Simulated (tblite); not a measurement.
# Run report: C4H8F2SSi, geometry relaxation (part 1 of 4)

C4H8F2SSi, computed with GFN2-xTB geometry optimisation, gas phase (tblite 0.8.0).

It belongs to a series of runs on one base structure; here: H on Si replaced by vinyl.

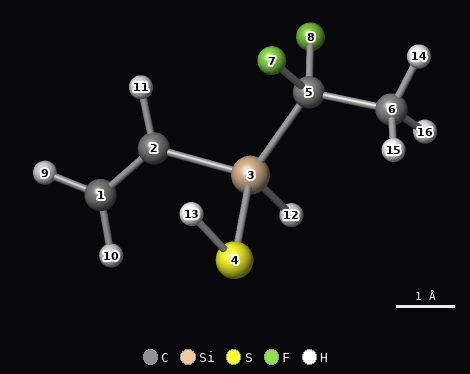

Fig. 1: The starting structure (ball-and-stick view, seen at a tilt; atoms are numbered from 1 in the order of the input). Bond lengths as drawn: C–C 1.35 to 1.53 Å, C–F 1.36 to 1.37 Å, C–H 1.08 to 1.10 Å, C–Si 1.83 to 1.87 Å, H–S 1.35 Å, H–Si 1.49 Å and S–Si 2.18 Å.

### Summary

| quantity | value |
| --- | --- |
| outcome | converged |
| total energy | −736.5045 eV |
| hardware | 1 CPU thread, shared host |
| wall time | 2 s |
| peak memory | 0.18 GiB |

### Input
```
{"job": {"kind": "relax", "xc": "GFN2-xTB", "basis": "xTB"}, "charge": 0, "multiplicity": 1}
C      3.093200    -0.138000     0.186200
C      1.812300    -0.062700     0.607100
Si     0.303700    -0.224000    -0.416200
S      0.381700     1.404300    -1.863700
C     -1.292800    -0.142200     0.561700
C     -2.592200    -0.335000    -0.213600
F     -1.355400     1.065900     1.194100
F     -1.240700    -1.075100     1.549400
H      3.916200    -0.036600     0.886600
H      3.337200    -0.289100    -0.854000
H      1.608400     0.085100     1.670200
H      0.374800    -1.486300    -1.201400
H      0.438700     2.384800    -0.939400
H     -3.433100    -0.282400     0.475200
H     -2.734600     0.452700    -0.965300
H     -2.625000    -1.312200    -0.688200
```

The first line tells a small driver script what to run in tblite; the rest is the geometry in Å.

Run as:
```bash
OMP_NUM_THREADS=1 python <driver script> task.json out
```

### Output
```
step      E/eV     max force
  0    -736.26697    2.345
  1    -736.37662    1.121
  2    -736.41029    0.506
  3    -736.42261    0.333
  4    -736.43704    0.314
  5    -736.44281    0.254
  6    -736.44706    0.168
  7    -736.44985    0.163
  8    -736.45272    0.176
  9    -736.45558    0.188
 10    -736.45852    0.163
 11    -736.46086    0.095
 12    -736.46230    0.086
 13    -736.46323    0.066
 14    -736.46400    0.071
 15    -736.46471    0.069
 16    -736.46541    0.068
 17    -736.46621    0.077
 18    -736.46719    0.085
 19    -736.46827    0.093
 20    -736.46914    0.079
 21    -736.46972    0.054
 22    -736.47016    0.056
 23    -736.47063    0.054
 24    -736.47114    0.065
 25    -736.47164    0.055
 26    -736.47207    0.054
 27    -736.47247    0.060
 28    -736.47287    0.055
 29    -736.47329    0.060
 30    -736.47376    0.053
 31    -736.47429    0.075
 32    -736.47485    0.082
 33    -736.47543    0.066
 34    -736.47606    0.064
 35    -736.47679    0.078
 36    -736.47761    0.074
 37    -736.47828    0.061
 38    -736.47868    0.044
 39    -736.47894    0.039
 40    -736.47919    0.045
 41    -736.47953    0.052
 42    -736.47994    0.054
 43    -736.48032    0.053
 44    -736.48065    0.055
 45    -736.48099    0.049
 46    -736.48141    0.068
 47    -736.48184    0.070
 48    -736.48211    0.041
 49    -736.48225    0.024
 50    -736.48233    0.019
 51    -736.48240    0.033
 52    -736.48247    0.022
 53    -736.48253    0.021
 54    -736.48260    0.022
 55    -736.48269    0.037
 56    -736.48284    0.043
 57    -736.48297    0.030
 58    -736.48305    0.019
 59    -736.48311    0.020
 60    -736.48319    0.024
 61    -736.48328    0.028
 62    -736.48337    0.024
 63    -736.48342    0.017
 64    -736.48347    0.020
 65    -736.48352    0.028
 66    -736.48359    0.026
 67    -736.48364    0.015
 68    -736.48367    0.017
 69    -736.48371    0.018
 70    -736.48377    0.025
 71    -736.48384    0.030
 72    -736.48392    0.022
 73    -736.48397    0.021
 74    -736.48400    0.017
 75    -736.48405    0.020
 76    -736.48412    0.025
 77    -736.48420    0.020
 78    -736.48427    0.025
 79    -736.48433    0.024
 80    -736.48440    0.019
 81    -736.48446    0.015
 82    -736.48449    0.013
 83    -736.48451    0.012
 84    -736.48454    0.014
 85    -736.48458    0.016
 86    -736.48463    0.021
 87    -736.48470    0.024
 88    -736.48475    0.025
 89    -736.48481    0.024
 90    -736.48490    0.025
 91    -736.48500    0.026
 92    -736.48508    0.017
 93    -736.48512    0.014
 94    -736.48514    0.015
 95    -736.48517    0.019
 96    -736.48524    0.021
 97    -736.48533    0.025
 98    -736.48542    0.018
 99    -736.48547    0.018
100    -736.48551    0.017
101    -736.48553    0.016
102    -736.48559    0.016
103    -736.48566    0.016
104    -736.48578    0.026
105    -736.48594    0.034
106    -736.48614    0.036
107    -736.48642    0.037
108    -736.48660    0.092
109    -736.48702    0.043
110    -736.48727    0.031
111    -736.48753    0.054
112    -736.48782    0.033
113    -736.48822    0.038
114    -736.48862    0.035
115    -736.48892    0.040
116    -736.48913    0.072
117    -736.48822    0.181
118    -736.48983    0.058
119    -736.49025    0.055
120    -736.48731    0.369
121    -736.49205    0.052
122    -736.49277    0.063
123    -736.48904    0.471
124    -736.49432    0.066
125    -736.49526    0.087
126    -736.49202    0.471
127    -736.49755    0.094
128    -736.49860    0.102
129    -736.49967    0.227
130    -736.50073    0.096
131    -736.50110    0.069
132    -736.50154    0.064
133    -736.50169    0.035
134    -736.50184    0.038
135    -736.50199    0.045
136    -736.50209    0.038
137    -736.50227    0.043
138    -736.50248    0.081
139    -736.50277    0.046
140    -736.50300    0.040
141    -736.50313    0.056
142    -736.50332    0.032
143    -736.50352    0.021
144    -736.50365    0.026
145    -736.50376    0.029
146    -736.50392    0.030
147    -736.50404    0.030
148    -736.50413    0.028
149    -736.50422    0.027
150    -736.50431    0.026
151    -736.50439    0.021
152    -736.50445    0.011
153    -736.50447    0.007
```

### Trajectory as extended XYZ (Å, eV, eV/Å), 50 of the 154 frames kept, from step=0 to step=153
```
16
Properties=species:S:1:pos:R:3:forces:R:3 step=0 energy=-736.26697
C     3.0932   -0.1380    0.1862   -1.2050   0.1260   0.6010
C     1.8123   -0.0627    0.6071    1.7940   0.0030   0.7850
Si    0.3037   -0.2240   -0.4162    0.6760  -0.4270  -2.2040
S     0.3817    1.4043   -1.8637   -0.1410   0.1130   0.4290
C    -1.2928   -0.1422    0.5617   -1.1770  -0.0250  -0.3180
C    -2.5922   -0.3350   -0.2136   -0.2370   0.1710  -0.1280
F    -1.3554    1.0659    1.1941   -0.0060   0.3190   0.4260
F    -1.2407   -1.0751    1.5494   -0.0200  -0.2120   0.5010
H     3.9162   -0.0366    0.8866   -0.1650  -0.0310  -0.2400
H     3.3372   -0.2891   -0.8540   -0.0340   0.0200   0.1230
H     1.6084    0.0851    1.6702    0.3530   0.0060  -0.1230
H     0.3748   -1.4863   -1.2014   -0.2530   0.4320   0.1840
H     0.4387    2.3848   -0.9394   -0.0410  -0.3220  -0.3330
H    -3.4331   -0.2824    0.4752   -0.0120   0.0440   0.1300
H    -2.7346    0.4527   -0.9653    0.2700  -0.2710   0.2150
H    -2.6250   -1.3122   -0.6882    0.1980   0.0550  -0.0480
16
Properties=species:S:1:pos:R:3:forces:R:3 step=3 energy=-736.42261
C     3.0846   -0.1354    0.1968   -0.1540   0.0200   0.1130
C     1.8320   -0.0645    0.6288    0.0070  -0.0540   0.0290
Si    0.3325   -0.2317   -0.4759    0.0830   0.0770   0.0090
S     0.3751    1.4097   -1.8569   -0.1020   0.0790  -0.2500
C    -1.3168   -0.1424    0.5521    0.1800   0.0030  -0.0320
C    -2.6067   -0.3341   -0.2143   -0.0350  -0.0110   0.0680
F    -1.3563    1.0716    1.2077   -0.0060  -0.1170   0.0310
F    -1.2436   -1.0772    1.5624   -0.0470   0.1280  -0.0530
H     3.9119   -0.0376    0.8772    0.1360   0.0110   0.0120
H     3.3325   -0.2874   -0.8430   -0.0690   0.0150   0.0820
H     1.6238    0.0869    1.6765    0.1850   0.0310   0.1990
H     0.3638   -1.4790   -1.2031   -0.1490  -0.1520  -0.2560
H     0.4369    2.3740   -0.9488   -0.0260  -0.0390   0.0200
H    -3.4372   -0.2804    0.4807   -0.1790   0.0220   0.0950
H    -2.7237    0.4460   -0.9610    0.0980  -0.0070  -0.0230
H    -2.6164   -1.3094   -0.6905    0.0810  -0.0040  -0.0420
16
Properties=species:S:1:pos:R:3:forces:R:3 step=6 energy=-736.44706
C     3.0799   -0.1332    0.2105    0.0530  -0.0100   0.0230
C     1.8294   -0.0692    0.6446    0.0010   0.0260   0.0800
Si    0.3467   -0.2304   -0.4932   -0.1060  -0.0640   0.0510
S     0.3607    1.4198   -1.8823   -0.0530  -0.0380  -0.0110
C    -1.3091   -0.1419    0.5456   -0.0560   0.0030   0.0230
C    -2.6127   -0.3348   -0.2070    0.0790   0.0250  -0.0240
F    -1.3552    1.0625    1.2142    0.0630   0.0470  -0.0380
F    -1.2469   -1.0665    1.5607    0.0830  -0.0700  -0.0090
H     3.9234   -0.0367    0.8747    0.0200   0.0120   0.0300
H     3.3216   -0.2850   -0.8295   -0.0510   0.0030   0.0120
H     1.6489    0.0901    1.7002    0.0120  -0.0170   0.0250
H     0.3420   -1.4884   -1.2324   -0.0870   0.1140  -0.0870
H     0.4327    2.3650   -0.9512   -0.0320  -0.0430  -0.0510
H    -3.4531   -0.2778    0.4885    0.1010  -0.0080  -0.0940
H    -2.7102    0.4426   -0.9609   -0.0100  -0.0040   0.0240
H    -2.6057   -1.3071   -0.6939   -0.0160   0.0240   0.0460
16
Properties=species:S:1:pos:R:3:forces:R:3 step=9 energy=-736.45558
C     3.0812   -0.1334    0.2208   -0.0720   0.0070   0.0090
C     1.8295   -0.0686    0.6583    0.0100  -0.0250  -0.1000
Si    0.3401   -0.2358   -0.4897    0.1490   0.0720   0.0080
S     0.3463    1.4156   -1.8939   -0.0320  -0.1450   0.1160
C    -1.3084   -0.1414    0.5473    0.0970  -0.0040   0.0270
C    -2.6044   -0.3323   -0.2071   -0.0350  -0.0200  -0.0250
F    -1.3456    1.0646    1.2114    0.0240   0.0280   0.0190
F    -1.2366   -1.0712    1.5580    0.0170  -0.0230   0.0210
H     3.9314   -0.0345    0.8784   -0.0410   0.0030   0.0020
H     3.3097   -0.2838   -0.8225   -0.0070  -0.0010   0.0200
H     1.6600    0.0890    1.7154   -0.0610  -0.0120   0.0270
H     0.3193   -1.4760   -1.2590   -0.0550   0.1010  -0.0320
H     0.4257    2.3557   -0.9596   -0.0340  -0.0110  -0.0570
H    -3.4471   -0.2775    0.4797    0.0000   0.0160   0.0200
H    -2.7056    0.4427   -0.9593    0.0190   0.0550  -0.0440
H    -2.6029   -1.3043   -0.6896    0.0210  -0.0400  -0.0120
16
Properties=species:S:1:pos:R:3:forces:R:3 step=12 energy=-736.46230
C     3.0787   -0.1330    0.2288    0.0130   0.0070  -0.0220
C     1.8287   -0.0698    0.6664   -0.0090  -0.0200   0.0540
Si    0.3479   -0.2351   -0.4842    0.0110  -0.0210   0.0250
S     0.3300    1.3948   -1.8914   -0.0040   0.0000  -0.0370
C    -1.2990   -0.1417    0.5508    0.0210  -0.0060  -0.0310
C    -2.5968   -0.3306   -0.2100    0.0300   0.0060   0.0260
F    -1.3337    1.0687    1.2112    0.0010  -0.0690   0.0370
F    -1.2252   -1.0773    1.5578   -0.0320   0.0670   0.0070
H     3.9317   -0.0323    0.8822   -0.0410  -0.0020   0.0050
H     3.2994   -0.2831   -0.8151    0.0350  -0.0050  -0.0160
H     1.6605    0.0853    1.7263   -0.0720  -0.0190  -0.0430
H     0.2931   -1.4507   -1.2855   -0.0040   0.0210  -0.0110
H     0.4148    2.3472   -0.9740   -0.0340   0.0290  -0.0210
H    -3.4406   -0.2751    0.4743   -0.0130   0.0260   0.0480
H    -2.6991    0.4479   -0.9619    0.0560  -0.0260   0.0030
H    -2.5980   -1.3062   -0.6873    0.0410   0.0110  -0.0250
16
Properties=species:S:1:pos:R:3:forces:R:3 step=16 energy=-736.46541
C     3.0773   -0.1321    0.2298   -0.0170  -0.0120   0.0250
C     1.8281   -0.0752    0.6716   -0.0160  -0.0130  -0.0620
Si    0.3516   -0.2371   -0.4807   -0.0340   0.0190  -0.0530
S     0.3231    1.3873   -1.8958    0.0100   0.0180  -0.0080
C    -1.2935   -0.1428    0.5505   -0.0070  -0.0020   0.0640
C    -2.5907   -0.3299   -0.2075    0.0020   0.0000  -0.0070
F    -1.3278    1.0615    1.2184    0.0060   0.0490   0.0120
F    -1.2255   -1.0719    1.5614    0.0010  -0.0580   0.0350
H     3.9263   -0.0312    0.8862    0.0180   0.0070   0.0190
H     3.3014   -0.2832   -0.8141    0.0060   0.0080   0.0220
H     1.6466    0.0802    1.7278   -0.0070  -0.0180   0.0070
H     0.2821   -1.4378   -1.2993    0.0130  -0.0360  -0.0140
H     0.4025    2.3486   -0.9863   -0.0350   0.0150  -0.0300
H    -3.4354   -0.2694    0.4785    0.0380   0.0030  -0.0180
H    -2.6853    0.4455   -0.9623    0.0190   0.0170  -0.0060
H    -2.5883   -1.3036   -0.6896    0.0050   0.0020   0.0150
16
Properties=species:S:1:pos:R:3:forces:R:3 step=19 energy=-736.46827
C     3.0751   -0.1336    0.2353   -0.0190  -0.0060   0.0260
C     1.8225   -0.0836    0.6696   -0.0340   0.0110  -0.0180
Si    0.3452   -0.2383   -0.4859    0.0480   0.0170  -0.0290
S     0.3174    1.3847   -1.9058   -0.0010  -0.0200  -0.0040
C    -1.2896   -0.1445    0.5620    0.0770   0.0010   0.0140
C    -2.5799   -0.3277   -0.2051    0.0300   0.0170   0.0090
F    -1.3196    1.0612    1.2291   -0.0060   0.0080   0.0040
F    -1.2259   -1.0758    1.5721    0.0050  -0.0120  -0.0050
H     3.9227   -0.0287    0.8952   -0.0290  -0.0060   0.0020
H     3.3057   -0.2817   -0.8088   -0.0070   0.0140   0.0540
H     1.6286    0.0696    1.7270    0.0400  -0.0310  -0.0780
H     0.2727   -1.4308   -1.3178    0.0050  -0.0260   0.0110
H     0.3802    2.3547   -1.0064   -0.0310   0.0270   0.0010
H    -3.4219   -0.2621    0.4793   -0.0710  -0.0040  -0.0070
H    -2.6647    0.4451   -0.9626    0.0020   0.0530  -0.0060
H    -2.5761   -1.2994   -0.6887   -0.0090  -0.0420   0.0260
16
Properties=species:S:1:pos:R:3:forces:R:3 step=22 energy=-736.47016
C     3.0720   -0.1352    0.2406    0.0150   0.0050  -0.0120
C     1.8166   -0.0878    0.6641    0.0160   0.0080   0.0010
Si    0.3450   -0.2380   -0.4937   -0.0050  -0.0190   0.0040
S     0.3152    1.3837   -1.9123   -0.0070   0.0120  -0.0070
C    -1.2820   -0.1452    0.5699   -0.0210   0.0060  -0.0420
C    -2.5718   -0.3250   -0.2025   -0.0100   0.0040   0.0060
F    -1.3154    1.0613    1.2366    0.0240  -0.0300  -0.0010
F    -1.2256   -1.0791    1.5781    0.0380   0.0250  -0.0330
H     3.9171   -0.0281    0.9019   -0.0250  -0.0120   0.0390
H     3.3089   -0.2793   -0.8008    0.0110   0.0040  -0.0160
H     1.6210    0.0598    1.7192    0.0010  -0.0120   0.0110
H     0.2697   -1.4315   -1.3255    0.0010  -0.0050   0.0200
H     0.3629    2.3616   -1.0187   -0.0300  -0.0040  -0.0060
H    -3.4198   -0.2581    0.4777   -0.0090   0.0030  -0.0380
H    -2.6517    0.4492   -0.9618    0.0050  -0.0020   0.0360
H    -2.5696   -1.2995   -0.6842   -0.0030   0.0170   0.0380
16
Properties=species:S:1:pos:R:3:forces:R:3 step=25 energy=-736.47164
C     3.0713   -0.1355    0.2439    0.0030   0.0060  -0.0070
C     1.8139   -0.0898    0.6603    0.0130  -0.0120  -0.0030
Si    0.3453   -0.2398   -0.4990   -0.0150   0.0260  -0.0120
S     0.3109    1.3829   -1.9190   -0.0050  -0.0010   0.0000
C    -1.2769   -0.1447    0.5698   -0.0220   0.0040   0.0120
C    -2.5666   -0.3217   -0.1993   -0.0390  -0.0050  -0.0070
F    -1.3069    1.0573    1.2422    0.0290   0.0320  -0.0050
F    -1.2174   -1.0785    1.5768    0.0430  -0.0320  -0.0120
H     3.9083   -0.0299    0.9146    0.0100  -0.0140   0.0270
H     3.3129   -0.2763   -0.7962    0.0330   0.0090  -0.0290
H     1.6159    0.0494    1.7149   -0.0180   0.0050   0.0500
H     0.2657   -1.4323   -1.3301    0.0030  -0.0180   0.0080
H     0.3425    2.3661   -1.0301   -0.0280  -0.0180  -0.0010
H    -3.4215   -0.2539    0.4706    0.0020   0.0210   0.0270
H    -2.6403    0.4538   -0.9562   -0.0080  -0.0020  -0.0240
H    -2.5650   -1.2982   -0.6745   -0.0020  -0.0010  -0.0220
16
Properties=species:S:1:pos:R:3:forces:R:3 step=28 energy=-736.47287
C     3.0719   -0.1352    0.2460   -0.0040  -0.0050   0.0190
C     1.8124   -0.0932    0.6583   -0.0150  -0.0030   0.0150
Si    0.3437   -0.2387   -0.5046    0.0210   0.0010   0.0080
S     0.3063    1.3820   -1.9258   -0.0040  -0.0080  -0.0190
C    -1.2746   -0.1437    0.5709    0.0330   0.0020  -0.0030
C    -2.5658   -0.3188   -0.1970    0.0150   0.0120   0.0120
F    -1.2954    1.0575    1.2463   -0.0030   0.0020  -0.0090
F    -1.2041   -1.0819    1.5734    0.0040  -0.0090  -0.0140
H     3.9013   -0.0337    0.9288    0.0040  -0.0170  -0.0310
H     3.3215   -0.2718   -0.7948    0.0160   0.0240   0.0470
H     1.6089    0.0402    1.7155    0.0090  -0.0050  -0.0410
H     0.2625   -1.4348   -1.3326    0.0030   0.0060   0.0170
H     0.3197    2.3678   -1.0403   -0.0260  -0.0110   0.0130
H    -3.4229   -0.2469    0.4686   -0.0060   0.0180   0.0430
H    -2.6316    0.4570   -0.9547   -0.0260  -0.0180  -0.0290
H    -2.5614   -1.2968   -0.6693   -0.0200   0.0100  -0.0280
```

Hardware used: one thread of Arm Neoverse N1. The machine was shared with other jobs.
